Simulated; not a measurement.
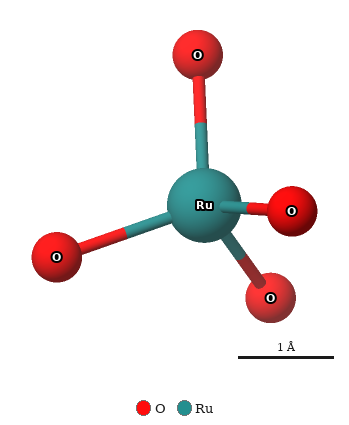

Figure 1. The structure (ball-and-stick view, seen at a tilt). Sticks mark near contacts. Bond lengths as drawn: O–Ru 1.68 Å.

## Single-point calculation, with input and output: RuO4

RuO4, SMILES [O]=[Ru](=[O])(=[O])=[O], computed with HF/def2-SVP, RHF, core potentials def2-SVP.

The geometry was optimised with B3LYP/def2-SVP.

Input:
```yaml
crystal:
  periodic: [false, false, false]
  atoms:
    - {symbol: O, position_ang: [-0.847860, -0.289419, 1.419720]}
    - {symbol: Ru, position_ang: [0.000000, -0.000000, 0.000000]}
    - {symbol: O, position_ang: [1.412453, -0.907304, -0.003130]}
    - {symbol: O, position_ang: [-0.947268, -0.434744, -1.316024]}
    - {symbol: O, position_ang: [0.382675, 1.631467, -0.100567]}
basis:
  gaussian:
    orbitals: def2-SVP
hamiltonian:
  xc: hf
```

Run as:
```bash
dft run in.yaml --threads 1 --pin off --max-ram 3480MiB --events-out events.jsonl --progress --plain --runs-dir runs
```

What the program printed:
```
Functional definition: HF
  name "HF"
  exchange = exact_x
  correlation = 0
844 factors; integrals over basis functions are off by at most 7.4e-4 eV
mean field evaluation 1: about -10671.8000 eV, gradient 1.0e2 eV
mean field evaluation 2: about -10672.3312 eV, gradient 1.1e2 eV
mean field evaluation 4: about -10691.3734 eV, gradient 5.4e0 eV
mean field evaluation 8: about -10691.4879 eV, gradient 9.0e-1 eV
mean field evaluation 16: about -10691.4946 eV, gradient 2.1e-5 eV
mean field evaluation 32: about -10684.6282 eV, gradient 9.4e0 eV
mean field evaluation 64: about -10672.7585 eV, gradient 5.7e1 eV
mean field evaluation 96: about -10683.3790 eV, gradient 7.1e0 eV
mean field evaluation 128: about -10681.5416 eV, gradient 1.0e1 eV
mean field -10691.49462106 eV, -392.9051803687 hartree, gradient 2.1e-5 eV, S^2 0.000000; 0 other end points of the search recorded, 0 dependent functions left out
reference -10691.49462106 eV, -392.9051803687 hartree; 24, 24 occupied and 63, 63 virtual orbitals, 844 factors
Total energy: -10691.49462106 eV, -392.9051803687 hartree
```

Results in brief:

- outcome: converged
- total energy: −392.905180 hartree
- basis functions: 87
- SCF solution under orbital rotations: stable
- hardware: 1 thread of Arm Neoverse V2, 24 GiB of memory available, shared host
- wall time: 1.6 s
- peak memory: 0.16 GiB
